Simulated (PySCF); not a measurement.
# Run report: C₄H₁₁NSi₂, excited-state calculation

The run: excited-state calculation of C₄H₁₁NSi₂. Method and program: TDDFT PBE0/def2-SVPD, vertical, gas phase, core orbitals frozen in the response (PySCF 2.14.0).

The geometry comes from this level: GFN2-xTB.

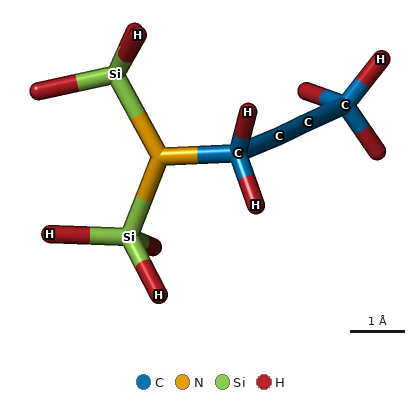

Figure 1. The input geometry (stick view, seen at a tilt). Bond lengths as drawn: C–C 1.20 to 1.45 Å, C–H 1.09 to 1.10 Å, C–N 1.46 Å, H–Si 1.46 to 1.47 Å and N–Si 1.74 Å.

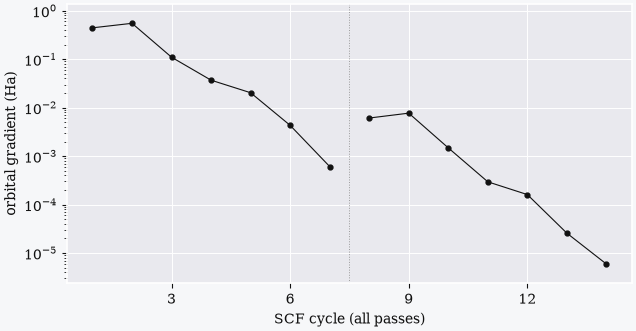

Figure 2. Convergence of the self-consistent field: orbital gradient against the SCF cycle. The dotted line marks the change from a coarse to the final integration grid. The first 7 cycles use a coarse grid, the final grid takes over at cycle 8, and the field converges after 14 cycles in all.

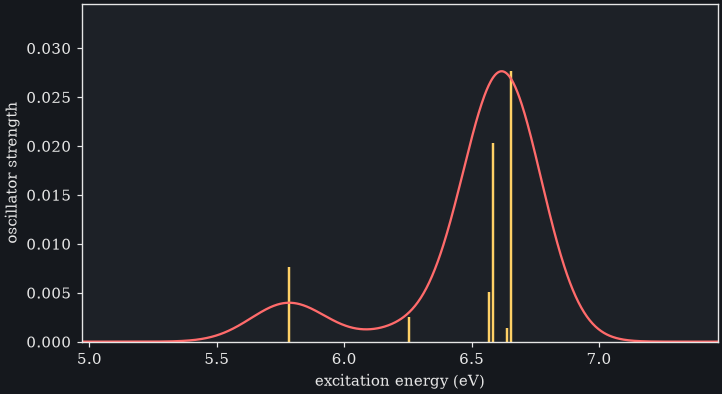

Figure 3. Computed excitations as sticks (degenerate states added up, dark ones marked on the axis), with a Gaussian envelope of 0.35 eV full width at half maximum, scaled to the tallest. Of the 6 states the lowest lies at 5.78 eV (f = 0.008); the strongest line is at 6.65 eV, or 186 nm (f = 0.028).

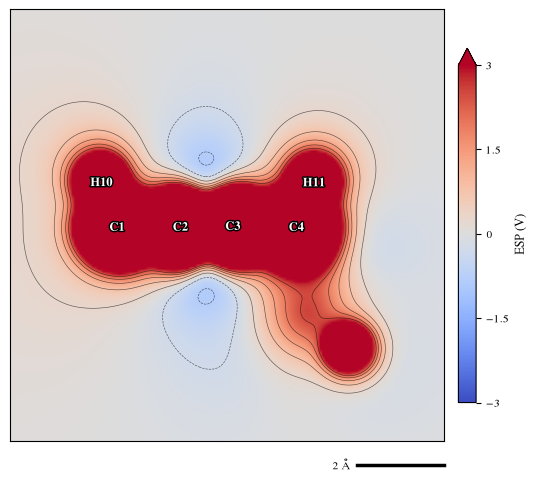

Figure 4. Electrostatic potential on the plane of atoms C2, C1 and H10. The section cuts through C and H sites.

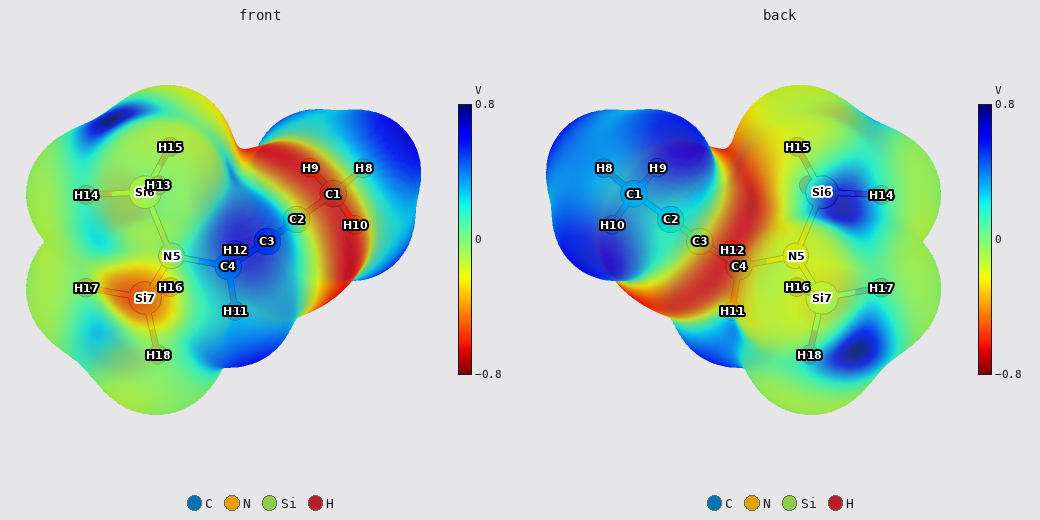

Figure 5. The electrostatic potential painted on the density surface at 0.001 e/bohr³, seen at a tilt and from behind; the colour scale runs from red (negative) to blue (positive). Its dipole moment is 1.02 D.

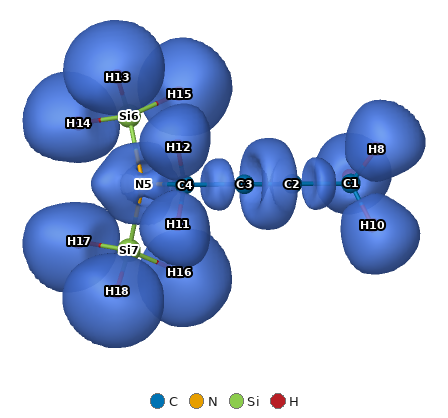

Figure 6. Isosurface of the electron localisation function at 0.75 (blue), seen face on. Core shells and regions of very low density are left out. Profiles from the grid: C–C (1.20 Å): the ELF peaks at about 0.85 between the atoms; a double or triple bond. C–N (1.46 Å): the ELF peaks at about 0.90 between the atoms, as expected for localised, shared-pair bonding.

The input that produced these results follows, with the program's output.

Input:
```
{"job": {"kind": "uv", "xc": "PBE0", "basis": "def2-SVPD", "nstates": 6, "ntriplets": 2}, "charge": 0, "multiplicity": 1}
C      3.340546    -0.274850    -0.670489
C      2.033952    -0.138367    -0.062609
C      0.968972    -0.024873     0.476408
C     -0.370398     0.109340     1.020703
N     -1.391219     0.122166    -0.017922
Si    -1.631465     1.640008    -0.824071
Si    -1.864562    -1.430417    -0.632836
H      4.007604     0.505636    -0.305005
H      3.255081    -0.186979    -1.753429
H      3.768170    -1.247403    -0.427213
H     -0.561583    -0.725146     1.705485
H     -0.427233     1.041529     1.594449
H     -1.769892     2.645339     0.235180
H     -2.856007     1.498824    -1.602561
H     -0.499697     2.002122    -1.686496
H     -0.803267    -2.065703    -1.423728
H     -3.054754    -1.204709    -1.444553
H     -2.153008    -2.260197     0.542268
```

The first line tells a small driver script what to run in PySCF; the rest is the geometry in Å.

Run as:
```bash
OMP_NUM_THREADS=1 python <driver script> task.json out
```

Log:
```
coarse grid: 15480 points
cycle   1  E = -791.7521329975  dE =  5.995e-01  |g| = 4.439e-01  |ddm| = 9.101e+00
cycle   2  E = -791.7282276420  dE =  2.391e-02  |g| = 5.500e-01  |ddm| = 2.857e+00
cycle   3  E = -791.7983228779  dE = -7.010e-02  |g| = 1.099e-01  |ddm| = 1.412e+00
cycle   4  E = -791.8008080337  dE = -2.485e-03  |g| = 3.688e-02  |ddm| = 2.888e-01
cycle   5  E = -791.8010764637  dE = -2.684e-04  |g| = 2.032e-02  |ddm| = 1.046e-01
cycle   6  E = -791.8011737773  dE = -9.731e-05  |g| = 4.314e-03  |ddm| = 3.723e-02
cycle   7  E = -791.8011783188  dE = -4.541e-06  |g| = 6.095e-04  |ddm| = 1.505e-02
final grid: 138768 points
cycle   8  E = -791.9005590782  dE = -2.686e-05  |g| = 6.110e-03  |ddm| = 1.436e-01
cycle   9  E = -791.9005540965  dE =  4.982e-06  |g| = 7.702e-03  |ddm| = 2.905e-02
cycle  10  E = -791.9005682816  dE = -1.419e-05  |g| = 1.479e-03  |ddm| = 1.441e-02
cycle  11  E = -791.9005687999  dE = -5.183e-07  |g| = 2.948e-04  |ddm| = 3.026e-03
cycle  12  E = -791.9005688158  dE = -1.592e-08  |g| = 1.608e-04  |ddm| = 6.637e-04
cycle  13  E = -791.9005688219  dE = -6.059e-09  |g| = 2.571e-05  |ddm| = 2.837e-04
cycle  14  E = -791.9005688220  dE = -1.767e-10  |g| = 5.923e-06  |ddm| = 8.514e-05
converged SCF energy = -791.9005688220

Static polarisability (au): isotropic 106.546, principal 92.562 99.945 127.131

Singlet excitations
state   eV       nm        f      main configurations
  1   5.7829    214.4   0.00760   H->L 0.96
  2   6.2546    198.2   0.00254   H-1->L 0.76
  3   6.5662    188.8   0.00509   H->L+2 0.53, H->L+1 0.29
  4   6.5822    188.4   0.02034   H->L+1 0.55, H->L+2 0.36
  5   6.6379    186.8   0.00141   H-1->L+1 0.34, H-1->L 0.15, H->L+5 0.13
  6   6.6538    186.3   0.02764   H-2->L 0.60, H-1->L+5 0.14

Triplet excitations (Tamm-Dancoff, eV): 5.3063 5.5678
```

Key numbers:

- outcome: converged
- total energy: −791.900569 hartree
- HOMO: −6.99 eV
- LUMO: 0.07 eV
- dipole moment: 1.02 D
- mean polarisability: 106.55 a.u.
- lowest singlet excitation: 5.78 eV
- hardware: 1 CPU thread, shared host
- wall time: 52 s
- peak memory: 0.96 GiB

Hardware used: one thread of Arm Neoverse V2. The machine was shared with other jobs.
